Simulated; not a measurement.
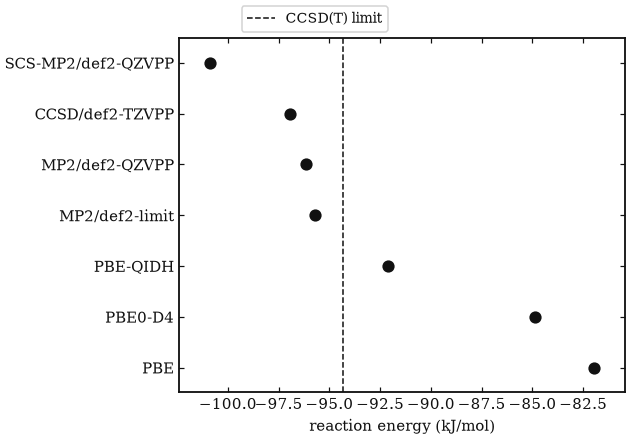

Electronic reaction energy of C₂H₈Si (CC[SiH3]) + BH₂OF (OBF) → BSiH₄OF (FBO[SiH3]) + C₂H₆ (CC) (SMILES in brackets) at several levels (functionals in def2-TZVPP unless a basis is named), isolated molecules at PBE0-D4 triple-zeta geometries, minima by their frequencies, no zero-point or thermal terms. The line is frozen-core CCSD(T) at the basis limit (MP2 extrapolated from triple and quadruple zeta, plus CCSD(T) less MP2 in a smaller set). PBE-QIDH holds a correlation term that converges slowly with the basis, so part of the distance to the limit is basis error. No dispersion term is added to PBE-QIDH and PBE. The distance of SCS-MP2/def2-QZVPP, CCSD/def2-TZVPP and MP2/def2-QZVPP to the limit includes basis error.

> What do zero-point energy and temperature add?

Zero-point change 0.4 kJ/mol; at 298.15 K and 1 bar the CCSD(T) limit plus thermal terms gives an enthalpy of reaction of −92.7 and a free energy of −90.8 kJ/mol (harmonic PBE0-D4 modes, ideal gas).

> Give the values.

```
             level  kJ/mol  less CCSD(T) limit
SCS-MP2/def2-QZVPP  −100.9                −6.5
   CCSD/def2-TZVPP   −96.9                −2.6
    MP2/def2-QZVPP   −96.1                −1.8
    MP2/def2-limit   −95.7                −1.4
          PBE-QIDH   −92.1                 2.2
           PBE0-D4   −84.9                 9.5
               PBE   −82.0                12.4
     CCSD(T) limit   −94.3                 0.0
```

Caveats: one conformer of each flexible molecule.
